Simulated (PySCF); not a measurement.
The calculation's input:

```
{"job": {"kind": "nmr", "xc": "PBE0", "basis": "pcSseg-1", "pop": false}, "charge": 0, "multiplicity": 1}
N     -2.063000     1.505600     1.806800
C     -1.937100     0.752500     0.957600
C     -1.758200    -0.186600    -0.119500
C     -0.326300    -0.101400    -0.646100
O     -0.057200     0.082100    -1.799400
O      0.567600    -0.257400     0.304100
Si     2.218600    -0.164800     0.053600
H     -1.932700    -1.197600     0.259900
H     -2.457600     0.030800    -0.929900
H      2.621300    -0.270900     1.446400
H      2.526100     1.108600    -0.581800
H      2.599700    -1.301500    -0.777700
```

Run with:

```sh
OMP_NUM_THREADS=1 python probes_run.py task.json out
```

Geometry: GFN2-xTB, NEB image 0 of 0 to 8.

The calculation used PBE0/pcSseg-1, SCF density, gas phase, non-relativistic (PySCF 2.14.0).

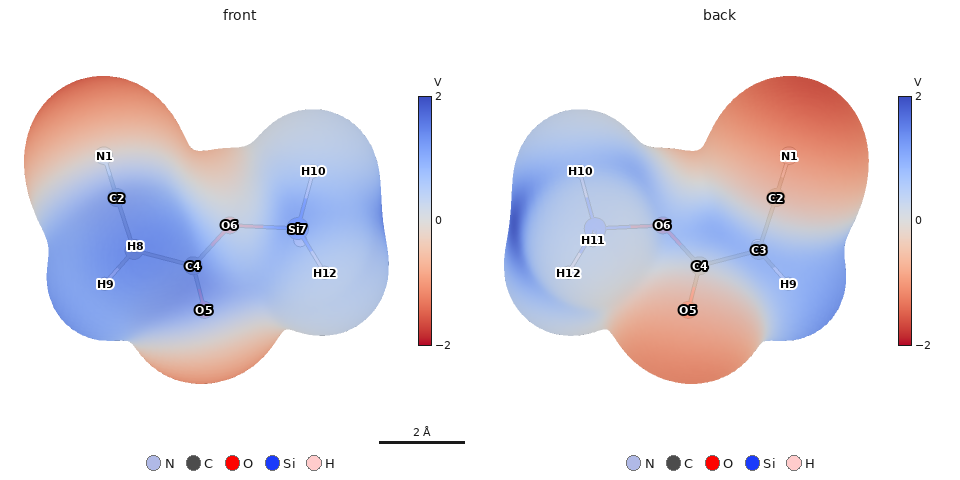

C3H5NO2Si (SMILES N#CCC(=O)O[SiH3]). The molecular electrostatic potential painted on the density surface at 0.001 e/bohr³, seen from the front and from behind; the colour scale runs from red (negative) to blue (positive).

> Where is the surface potential most negative and most positive?

The most negative region (about −1.6 V) lies over N1, the most positive (about +1.7 V) over Si7. N1 is a likely acceptor of a hydrogen bond.

> What dipole moment does the calculation give?

Its dipole moment is 3.09 D.

Time and hardware: the PBE0/pcSseg-1 NMR shielding run behind this (12 atoms in its input) needed 55 s (wall time) on one thread (processor not recorded).
